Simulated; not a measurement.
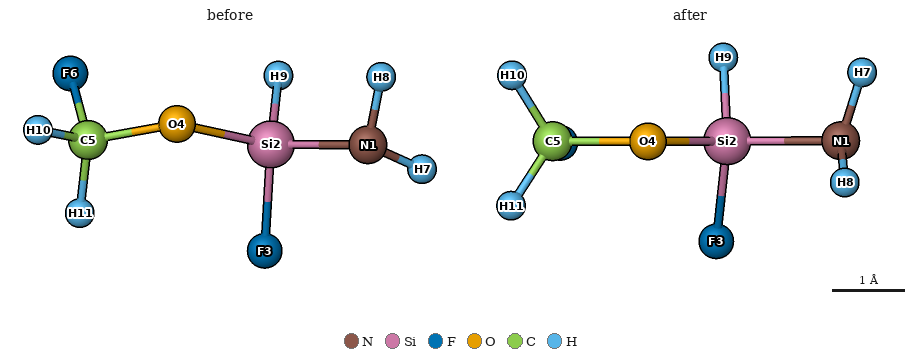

The structure of CH5F2NOSi before (left) and after (right) a relaxation, at one scale.

Style: ball-and-stick. Shown from a free direction.

The run was meant to prepare an end point of a later path (torsion) calculation, from a guessed geometry; whether the relaxed structure still is that end point isn't judged here.

Level of theory: RKS PBE0-D4/STO-3G.

Input file:
```yaml
crystal:
  periodic: [false, false, false]
  atoms:
    - { symbol: "N", position_ang: [-2.1316, 0.0693, 0.2368] }
    - { symbol: Si, position_ang: [-0.533, 0.3521, 0.4842] }
    - { symbol: F, position_ang: [0.11107, 0.01747, -0.91716] }
    - { symbol: O, position_ang: [-0.33728, 1.99537, 0.77679] }
    - { symbol: C, position_ang: [0.88624, 2.54041, 0.73011] }
    - { symbol: F, position_ang: [1.59907, 2.01939, 1.79072] }
    - { symbol: H, position_ang: [-2.2646, -0.8322, -0.1145] }
    - { symbol: H, position_ang: [-2.5985, 0.1534, 1.1245] }
    - { symbol: H, position_ang: [0.03645, -0.53124, 1.56182] }
    - { symbol: H, position_ang: [0.82885, 3.58726, 0.84667] }
    - { symbol: H, position_ang: [1.42311, 2.29342, -0.21807] }
basis:
  gaussian: { orbitals: STO-3G }
hamiltonian:
  xc: pbe0
  dispersion: d4
relax:
  f_tol: 0.015
  max_steps: 40
```

Command:
```bash
dft run input.yaml --threads 1 --pin off --max-ram 2048MiB --backend cpu --events-out ev --progress --plain --runs-dir out
```

Q: Describe what moved and what it gained.

A: The relaxation stopped without meeting its thresholds, so the last structure isn't shown to be converged. It used up its limit of 40 steps. Over 35 accepted moves (39 points after the start) the energy falls by 26.8 kcal/mol. The largest force component goes from 4.9 to 0.11 eV/Å. The line search rejected the trial steps at points 9, 15, 20, 37 of the run, counted from 0. The atom that moves furthest after the best rigid fit is H8 (1.49 Å). Largest moves by element: H 1.49 Å, F 1.12 Å, N 0.41 Å, O 0.32 Å, Si 0.19 Å, C 0.08 Å. Some distances before and after: Si2–F6 3.005 → 2.417 Å, N1–Si2 1.642 → 1.749 Å, O4–C5 1.340 → 1.434 Å, C5–H10 1.055 → 1.128 Å. Among the angles between lasting bonds that change: Si2–O4–C5 119.9° → 108.4°, N1–Si2–H9 112.0° → 106.2°, Si2–N1–H8 107.7° → 113.2°. Among other motions, groups turn about N1–Si2 by about 110°, O4–C5 by about 70°. The run took 4 min on 1 thread of AMD EPYC (Zen 3), with other jobs on the host, peak memory 0.18 GiB.

Limits of the set-up: STO-3G is a minimal basis, so the numbers are rough.
